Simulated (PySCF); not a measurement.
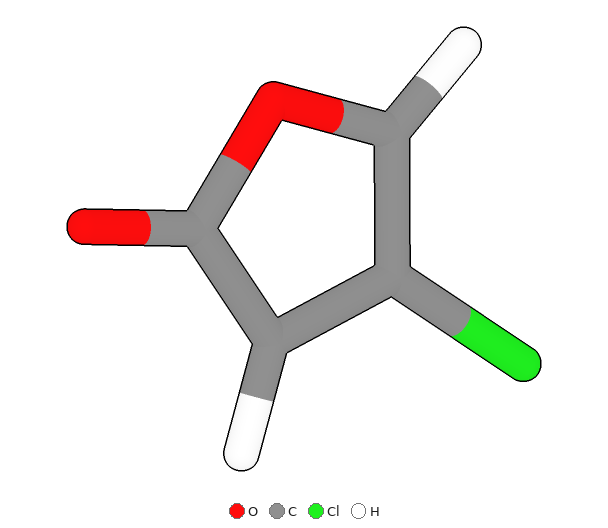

State: charge −1, singlet. The geometry was computed by an optimisation with GFN2-xTB. No frequency run is at hand to confirm it as a minimum. Properties computed with PBE0/def2-SVPD, gas phase (PySCF 2.14.0).

> Estimate the mean static polarisability.

77.2 bohr³.

> Estimate the HOMO energy (Kohn–Sham orbital).

−0.28 eV.

Time and hardware: the TDDFT PBE0/def2-SVPD run behind this (9 atoms in its input) needed 22 s of wall time on one thread of Intel Xeon at 2.7 GHz, with a peak memory of 0.71 GiB. The host was shared with other jobs, which can slow a run.
